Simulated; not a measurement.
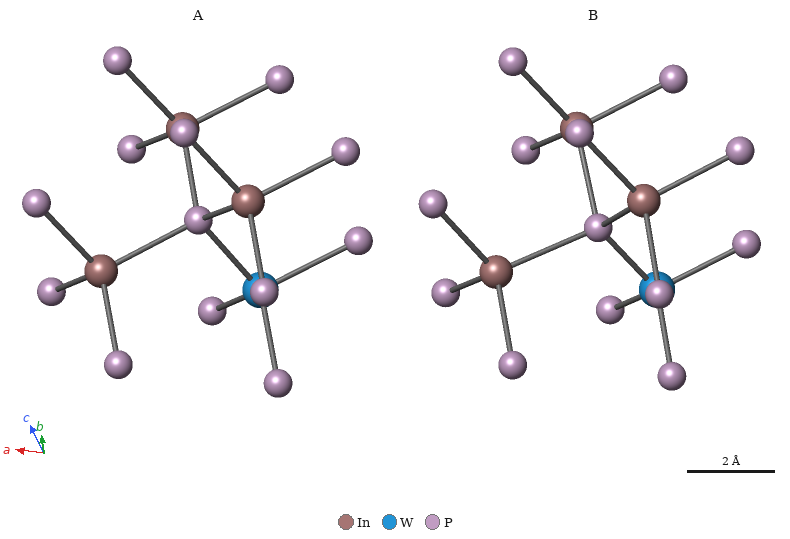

Two geometries of a defect cell of composition In63WP64 (cell charge +1), drawn at one scale. One is the start of a relaxation, the other its converged end. Style: ball-and-stick. Shown: the atoms within 4.2 Å of the atom that moves most (axes of the cell of the calculation (origin shifted)), from a free direction.

Level of theory: DFT, PBEsol, PAW, plane waves. (plane-wave cutoff 420 eV; k-point mesh 1 × 1 × 1; mesh shifted by (0.25, 0.25, 0.25); collinear spin; atoms relaxed in a fixed cell; force threshold 0.03 eV/Å; at most 80 steps)

Which geometry has the lower energy?

Structure B is the relaxed one. The atoms of the start lie slightly off their symmetric places, so part of the fall in energy undoes that. Over 3 geometry steps the energy falls by 1.702 eV per cell of the calculation. The largest force component goes from 1.7 to 0.029 eV/Å. A P atom moves most: 0.24 Å along [−1 −2 −3]. Largest moves by element: P 0.24 Å, In 0.06 Å, W 0.04 Å. The lattice vectors keep their values. Some distances before and after: P–W 2.570 → 2.348 Å, P–W 2.531 → 2.350 Å, In–P 2.488 → 2.622 Å, In–P 2.539 → 2.622 Å. Among the angles between lasting bonds that change: In–P–In 111.7° → 105.3°, In–P–W 107.6° → 113.4°, In–P–In 110.8° → 105.4°. The run took 15 s on 1 × NVIDIA GB200 with 8 threads of Arm Neoverse-V2, peak memory 3.2 GiB.

Limits of the set-up: the cell is charged, on a uniform background, and energies carry no finite-size correction.
